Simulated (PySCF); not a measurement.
# C2H3ClO (acetyl chloride): what the fields show

Input

```
{"job": {"kind": "nmr", "xc": "PBE0", "basis": "pcSseg-1"}, "charge": 0, "multiplicity": 1}
C     -0.680762    -0.064339     0.065741
C      0.746723     0.305991    -0.116137
O      1.216849     1.371962    -0.318875
Cl     1.807955    -1.114256     0.006398
H     -1.301939     0.824049    -0.020445
H     -0.816520    -0.523175     1.042776
H     -0.968972    -0.795326    -0.686536
```

Launched as:

```sh
OMP_NUM_THREADS=1 python probes_run.py task.json out
```

Geometry: GFN2-xTB.

The calculation used PBE0/pcSseg-1, SCF density, gas phase, non-relativistic in PySCF.

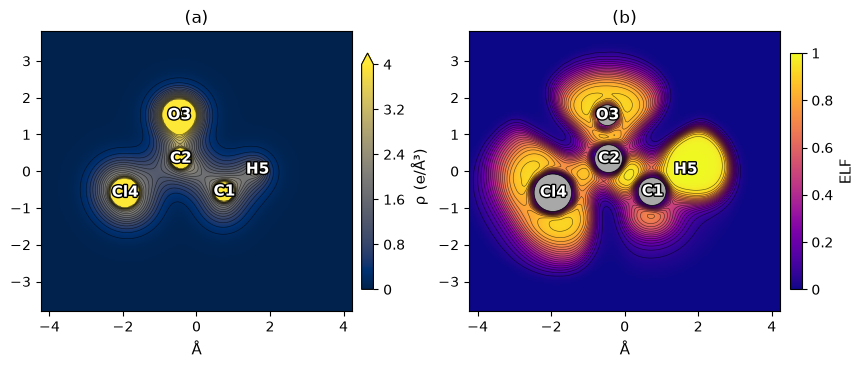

Figure 1. (a) total electron density; (b) ELF on the plane of atoms C1, C2 and O3. Grey discs cover the atomic cores in the ELF map.

Describe what can be read from this map.

Answer.
- The section cuts through C, O, Cl and H sites.
- C–O (1.18 Å): ρ at the midpoint is about 3.5 e/Å³; the ELF peaks at about 0.85 between the atoms: a multiple bond.
- C–C (1.49 Å): ρ is about 1.8 e/Å³ halfway; the ELF peaks at about 0.95 between the atoms, as expected for a shared electron pair.
- C–Cl (1.78 Å): the density is about 1.4 e/Å³ at the midpoint; the ELF peaks at about 0.85 between the atoms (localised, covalent bonding).
- C–H (1.09 Å): the density is about 2 e/Å³ at the midpoint; the ELF climbs to about 1 towards the hydrogen, as it does in any bond to H; an ordinary covalent bond to hydrogen.
- The ELF also peaks beside Cl4 and O3, away from the bonds: lone-pair regions.

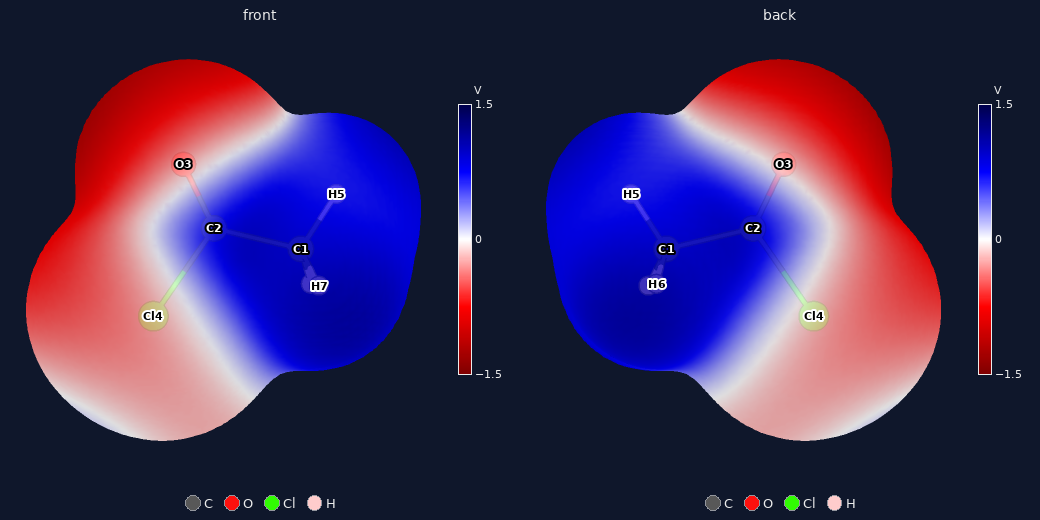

Figure 2. The electrostatic potential painted on the density surface at 0.001 e/bohr³, seen from the front and from behind; the colour scale runs from red (negative) to blue (positive).

Where is the surface potential most negative and most positive?

Answer. The most negative region (about −1.2 V) lies over O3, the most positive (about +1.1 V) over H6 and H7. O3 is a likely acceptor of a hydrogen bond.

How polar is the molecule by this calculation?

Answer. Its dipole moment is 2.90 D.

Run time: the PBE0/pcSseg-1 NMR shielding run behind this (7 atoms in its input) took 6.7 s (wall time) on one thread of Arm Neoverse V1, with a peak memory of 0.39 GiB. The host was shared with other jobs, which can slow a run.
